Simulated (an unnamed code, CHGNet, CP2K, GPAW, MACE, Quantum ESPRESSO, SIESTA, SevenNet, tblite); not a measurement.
# tblite on BeSe(110)/BP(110) interface (50 atoms): settings against a plane-wave reference

How near does tblite come to plane waves for BeSe(110)/BP(110) interface (50 atoms)?

Calculated with tblite 0.8.0; the method is named at each step.

## Step 1: The structure

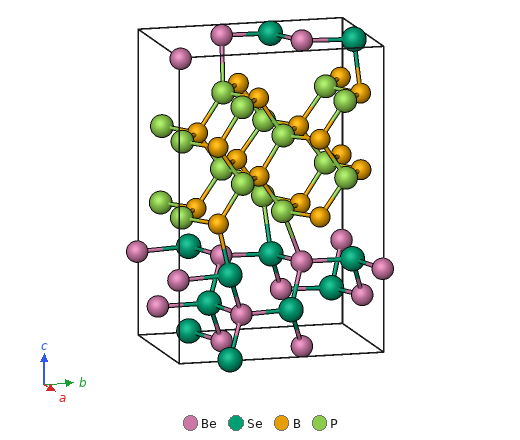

Start, viewed from the side, with the c axis up; beryllium pink, selenium teal, boron orange, phosphorus green. Bonds to atoms that aren't drawn are left out. Some periodic images of atoms are drawn too.

The cell holds 50 atoms: 9 Be, 9 Se, 16 B and 16 P. Cell: a = 6.294 Å, b = 8.901 Å, c = 13.071 Å, α = 90.0°, β = 90.0°, γ = 90.0°. Zinc-blende BeSe(110), 3 repeat layers, 3 surface cells, strained +0.00 and -0.00 %; zinc-blende BP(110), 4 layers, 4 cells, -1.93 and -1.93 %; outer planes 2.26 Å apart and 2.29 Å at the second interface of the periodic stack; not relaxed, displaced by a Gaussian of 0.02 Å. Then every atom was moved at random, 0.03 Å r.m.s. a Cartesian component. Regions: BeSe, 18 atoms (9 Be and 9 Se); BP, 32 atoms (16 B and 16 P). The structure's axis is c.

The yardstick, on the same geometry:

```
method                 : Kohn-Sham DFT, PBE, SSSP efficiency 1.3.0 pseudopotentials, plane waves (Quantum ESPRESSO 7.5); sssp-pbe-1.3.0-efficiency, cutoffs 45/360 Ry, Γ point
r.m.s. force component : 0.9546 eV/Å
longest force          : 3.843 eV/Å
pressure               : 2.19 GPa
time                   : 1.7 min on 2 MPI ranks of Intel Xeon Platinum 8559C (Emerald Rapids), shared host
CPU time               : 3.4 min
```

## Step 2: GFN1-xTB

Method: GFN1-xTB tight binding, diagonalisation.

run.py

```python
import numpy as np
from ase.io import read
from tblite.ase import TBLite

atoms = read("structure.xyz")
atoms.calc = TBLite(method="GFN1-xTB", electronic_temperature=580, accuracy=1.0, max_iterations=250, mixer_damping=0.1, verbosity=1)
energy = atoms.get_potential_energy()
forces = atoms.get_forces()
print(f"energy {energy:.6f} eV")
print("forces (eV/A)")
for i, (a, f) in enumerate(zip(atoms, forces)):
    print(f"{i:4d} {a.symbol:2s} {f[0]:10.5f} {f[1]:10.5f} {f[2]:10.5f}")
stress = -atoms.get_stress(voigt=False) * 160.21766
print("stress (GPa, compression positive)")
for row in stress:
    print(" ".join(f"{x:10.4f}" for x in row))
print("charges (e)")
print(np.array2string(atoms.get_charges(), precision=4, suppress_small=True, max_line_width=110, threshold=100000))
```

structure.xyz

```xyz
50
Lattice="6.29400 0.00000 0.00000 0.00000 8.90100 0.00000 0.00000 0.00000 13.07122" Properties=species:S:1:pos:R:3 pbc="T T T"
Be 4.24046 5.92299 0.01176
Se 2.10333 5.16035 13.02429
Be 1.05443 5.92237 1.84343
Se 5.26676 5.15688 1.82304
Be 4.17494 5.93020 3.62583
Se 2.08999 5.19169 3.58949
Be 2.18641 3.01468 13.07109
Se 0.00151 2.21039 0.04993
Be 5.24158 3.00311 1.72802
Se 3.18948 2.18146 1.86513
Be 2.11063 3.01940 3.63903
Se 6.28519 2.20237 3.66582
Be 6.25189 0.06667 13.02390
Se 4.25009 8.18883 13.01580
Be 3.12176 8.87065 1.83154
Se 1.06004 8.12305 1.77507
Be 6.27298 8.86709 3.56034
Se 4.22397 8.12902 3.63040
B 6.13105 6.17738 5.89329
P 4.53357 0.60812 5.86310
B 4.57007 8.40050 7.49020
P 6.07742 7.32641 7.50066
B 6.06351 6.19465 9.20384
P 4.53155 0.63802 9.11430
B 4.55069 8.39053 10.75866
P 6.07661 7.28609 10.78493
B 3.02200 6.19590 5.87094
P 1.37555 0.58978 5.89721
B 1.41508 8.44206 7.50732
P 2.90833 7.34119 7.52392
B 3.01778 6.12798 9.18881
P 1.33905 0.65431 9.15378
B 1.44277 8.39720 10.83343
P 3.01552 7.31653 10.81016
B 6.08082 1.76071 5.83159
P 4.45452 5.03387 5.88153
B 4.53640 3.97261 7.44785
P 6.10619 2.81548 7.49347
B 6.14068 1.72902 9.12162
P 4.47510 5.04829 9.11940
B 4.49612 3.96602 10.78559
P 6.04696 2.81343 10.75722
B 2.91488 1.69057 5.89002
P 1.37763 5.04295 5.95290
B 1.35371 3.91119 7.56000
P 2.90575 2.81886 7.51216
B 2.94849 1.74638 9.11495
P 1.35692 5.09956 9.16515
B 1.35585 3.98008 10.80323
P 2.91658 2.87128 10.77278
```

Launch:

```
$ OMP_NUM_THREADS=1 python run.py > output.txt
```

Log:

```text
------------------------------------------------------------
  cycle        total energy    energy error   density error
------------------------------------------------------------
      1     -101.9545916065  -1.0224555E+02   7.2851823E-01
      2     -102.2250793421  -2.7048774E-01   6.5032555E-01
      3     -99.15384535869   3.0712340E+00   3.0678805E-01
      4     -99.75129137832  -5.9744602E-01   2.1135982E-01
      5     -102.0328512150  -2.2815598E+00   1.0242382E-01
      6     -102.2723529201  -2.3950171E-01   5.9260323E-02
      7     -102.2929403086  -2.0587389E-02   3.0435728E-02
      8     -102.3066989917  -1.3758683E-02   1.7118392E-02
      9     -102.3130366144  -6.3376227E-03   7.6450955E-03
     10     -102.3140619908  -1.0253764E-03   4.2502798E-03
     11     -102.3142825165  -2.2052575E-04   1.8079503E-03
     12     -102.3142933027  -1.0786142E-05   1.2281715E-03
     13     -102.3143058894  -1.2586677E-05   6.7236685E-04
     14     -102.3143036345   2.2548103E-06   5.6365067E-04
     15     -102.3143053898  -1.7552981E-06   2.2972697E-04
     16     -102.3143075191  -2.1292203E-06   9.7000248E-05
     17     -102.3143076870  -1.6789674E-07   4.4334967E-05
     18     -102.3143077364  -4.9417750E-08   1.7786286E-05
------------------------------------------------------------
energy -2784.114124 eV
forces (eV/A)
   0 Be   -0.41959   -0.34108   -1.28531
   1 Se   -0.13929   -0.07433   -0.46135
   2 Be   -0.75641    0.12327   -0.79982
   3 Se    0.26991    0.26634   -0.07035
   4 Be   -0.17898   -0.58164    0.64641
   5 Se    0.14255   -0.30877   -0.49071
   6 Be    0.07062   -1.00654   -0.32189
   7 Se    1.18408   -0.07729   -1.39906
   8 Be   -0.99780    0.01758    1.15660
   9 Se    0.00498    0.06055   -0.32996
  10 Be    0.24016   -1.00560    1.00488
  11 Se    0.57957    0.15827    0.83668
  12 Be    1.36328   -0.40807   -0.13230
  13 Se    0.01083    0.15454    0.55179
  14 Be   -0.22490    0.56895   -0.35451
  15 Se    0.31820    0.04816   -0.02587
  16 Be    1.07827    0.29961    0.42512
  17 Se    0.36705    0.13445    0.77876
  18 B    -1.31228   -0.01856    0.84128
  19 P    -1.28516    0.41973    0.29802
  20 B    -1.50832    0.85723   -0.06621
  21 P     1.88958   -1.70097   -0.12595
  22 B    -0.31114    0.27338   -1.12878
  23 P    -0.07710    0.19966    1.20247
[...]
42 B     0.28153    1.79546   -1.78956
  43 P     0.94563    1.02180   -0.38295
  44 B     0.52831    0.57239    0.10603
  45 P     1.15016   -0.27204   -0.82721
  46 B    -0.35362    0.19025    0.71710
  47 P    -0.07305   -0.32063    0.76057
  48 B    -0.00792    0.11632   -1.01440
  49 P    -0.04690   -0.51801    1.95792
stress (GPa, compression positive)
    9.1602    -2.6332    -0.1334
   -2.6332     5.4878    -0.4533
   -0.1334    -0.4533    -3.8286
charges (e)
[ 0.1853 -0.1421  0.1826 -0.1503  0.2288 -0.0629  0.1963 -0.0564  0.2163 -0.1657  0.1349 -0.1049  0.1991
 -0.0718  0.1858 -0.1517  0.2042 -0.0951 -0.1688  0.0462  0.0048  0.0314 -0.0187  0.0341  0.0072 -0.0358
 -0.0772 -0.0448 -0.0165  0.0351  0.0066  0.0422 -0.2697  0.0018  0.004  -0.0471  0.0004  0.0403  0.018
  0.0398 -0.2659  0.0771 -0.2529  0.0439  0.0067  0.0441 -0.0057  0.0336 -0.0036 -0.0432]
```

Banners, paths, timers and routine set-up lines are dropped from the logs unmarked, and long logs keep their key lines alone; longer cuts are marked.

Against the reference:

```
r.m.s. force component                  : 0.9928 eV/Å
r.m.s. difference of force components   : 576.9 meV/Å
longest difference of force vectors     : 2534 meV/Å
force difference over r.m.s. force      : 60.43 %
slope of forces against the reference's : 0.8582
correlation of force components         : 0.8252
pressure                                : 3.607 GPa
pressure difference                     : 1.416 GPa
```

Length of the force difference by element (eV/Å):

```
element  atoms  mean  most
      B     16   1.1   2.5
     Be      9  0.28  0.37
      P     16   1.0   1.8
     Se      9  0.36  0.99
```

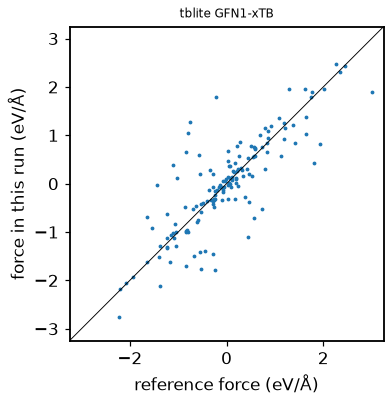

Force components against those of the reference; the line marks equality.

The surroundings of Se14, which has 5 bonded neighbours where the commonest count for Se is 4, nearest first, numbered as they follow in the input and with coordinates relative to it.

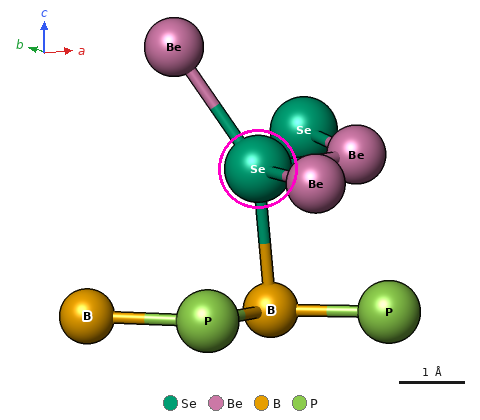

The atoms of the table, within 3.6 Å (arrows a, b, c point along x, y, z); some may hide others; the central atom is ringed.

```
atom      x      y      z  distance (Å)  bonds  Mulliken charge (e)     Fx     Fy  Fz (eV/Å)
Se14   0.00   0.00   0.00          0.00      5                -0.07   0.01   0.15       0.55
Be13   2.00   0.78   0.01          2.15      3                 0.20   1.36  -0.41      -0.13
 Be1  -0.01  -2.27   0.07          2.27      3                 0.19  -0.42  -0.34      -1.29
 B25   0.30   0.20  -2.26          2.29      4                 0.01  -0.16   0.21      -0.99
Be15  -1.13   0.68   1.89          2.30      4                 0.19  -0.22   0.57      -0.35
 P34  -1.23  -0.87  -2.21          2.67      4                 0.00  -1.05  -1.45      -0.92
 P26   1.83  -0.90  -2.23          3.02      3                -0.04   1.38  -0.71       0.36
 B33  -2.81   0.21  -2.18          3.56      3                -0.27  -1.63   1.05       0.58
 Se8   2.05   2.92   0.11          3.57      4                -0.06   1.18  -0.08      -1.40
```

Atoms are counted from 1 here, from 0 in the log.

Forces lie 60 % from the reference's.

## Step 3: Outcome

- force difference from the reference: tblite GFN1-xTB, 60 %

In words: Tight binding differs by 60 % (tblite GFN1-xTB); it is another model, with fitted parameters of its own, and the xTB methods hold dispersion. Periodic xTB results under one method name differ between programs and library versions. The reference's pressure holds the uncorrected Pulay stress of its 45 Ry basis, so small pressure differences, and their order, may be the reference's own error. The reference's stress is far from hydrostatic: its diagonal is 9.2, 1.4, -4.1 GPa, compression counted positive. The host structure and its lattice constant were typed by rule, without a check against the phase diagram. The reference's pressure of 2.2 GPa belongs to a cell and atoms that aren't relaxed at this level. The electronic-structure runs sample only Γ, in a cell whose shortest periodic width is 6 Å, which is coarse for a cell with partly filled levels.

[Also dropped from logs without a mark: logging warnings of Python, and SIESTA's first energy breakdown and zero terms.]

[Logs are printed without paths, hosts, clocks, repeated set-up lines and the standing remarks that a program may print on its own settings, such as how far it seeks lower states.]

[Hosts, paths, dates, database ids (printed as entryN), source tags and the programs' standing remarks are cut or masked in the printed files.]
